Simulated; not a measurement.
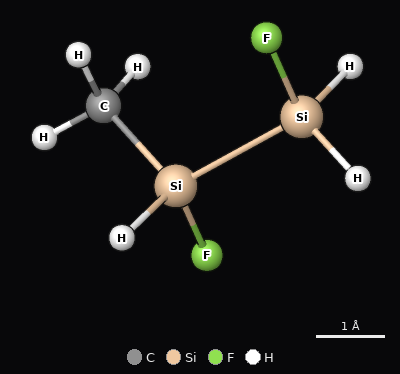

CH6F2Si2 (coarse preliminary run), before the relaxation. A ball-and-stick model, seen at a tilt.

The start comes from a force field.

The calculation used an electronic-structure code, RKS PBE-D4/def2-SVP.

Input
```yaml
crystal:
  periodic: [false, false, false]
  atoms:
    - {symbol: C, position_ang: [-1.101500, -0.864600, 0.934000]}
    - {symbol: Si, position_ang: [0.484600, 0.008900, 0.718300]}
    - {symbol: F, position_ang: [1.598900, -1.060800, 1.055000]}
    - {symbol: Si, position_ang: [0.775900, 0.778400, -1.461100]}
    - {symbol: F, position_ang: [-0.486000, 1.780100, -1.829700]}
    - {symbol: H, position_ang: [-1.253100, -1.656500, 0.242300]}
    - {symbol: H, position_ang: [-1.246300, -1.191800, 1.947200]}
    - {symbol: H, position_ang: [-1.937500, -0.113100, 0.714900]}
    - {symbol: H, position_ang: [0.609400, 1.154400, 1.730000]}
    - {symbol: H, position_ang: [1.998700, 1.476300, -1.634700]}
    - {symbol: H, position_ang: [0.622200, -0.368300, -2.395800]}
basis:
  gaussian: {orbitals: def2-SVP}
hamiltonian: {xc: pbe, dispersion: d4}
relax: {f_tol: 0.03, max_steps: 200}
```

Command:
```bash
dft run in.yaml --threads 4 --pin off --events-out ev --progress --plain --max-ram 10444MiB
```

### What does the optimiser find from here?

Over 3 accepted moves (5 points after the start) the energy falls by 31.5 kJ/mol. Largest force component: 2.2 eV/Å at the start, 0.022 eV/Å at the end. The line search rejected the trial steps at points 2, 4 of the run, counted from 0. The largest moves after the best rigid fit, 0.11 Å, are those of F3 and H11. Largest moves by element: F 0.11 Å, H 0.11 Å, C 0.08 Å, Si 0.02 Å. Some distances before and after: Si4–H10 1.419 → 1.505 Å, Si2–F3 1.581 → 1.652 Å, C1–Si2 1.824 → 1.876 Å, C1–H6 1.062 → 1.109 Å. Bond angles that change, for instance: C1–Si2–F3 105.3° → 109.9°, H10–Si4–H11 113.0° → 108.7°, F5–Si4–H11 104.4° → 108.0°.

Step by step:

```
step  E − E(0), kJ/mol  largest force component, eV/Å      note
   0              0.00                         2.2301          
   1            -26.02                         1.0473          
   2            -23.46                         0.8719  rejected
   3            -30.30                         0.2519          
   4            -29.45                         0.3298  rejected
   5            -31.53                         0.0222
```

The structure at the end:

```xyz
11

C    -1.1772   -0.8366    0.9544
Si    0.4855    0.0045    0.7411
F     1.7027   -1.0745    1.0285
Si    0.7593    0.7697   -1.4733
F    -0.5067    1.7839   -1.7850
H    -1.2673   -1.7153    0.2841
H    -1.3316   -1.1727    1.9999
H    -1.9864   -0.1215    0.6957
H     0.6430    1.1365    1.7220
H     2.0398    1.5317   -1.6825
H     0.7043   -0.3628   -2.4646
```

The end point in the same view:

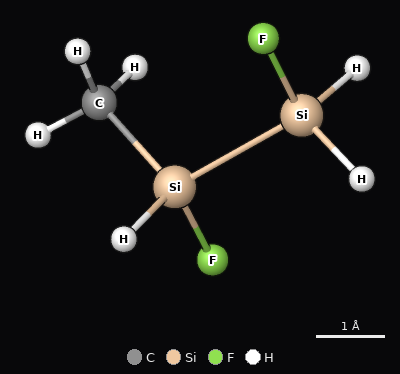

Timing: a run of the calculation behind this (11 atoms in its input) needed 7.5 s of wall time on 4 threads of Arm Neoverse V1. The host was shared with other jobs. The program was a development build.
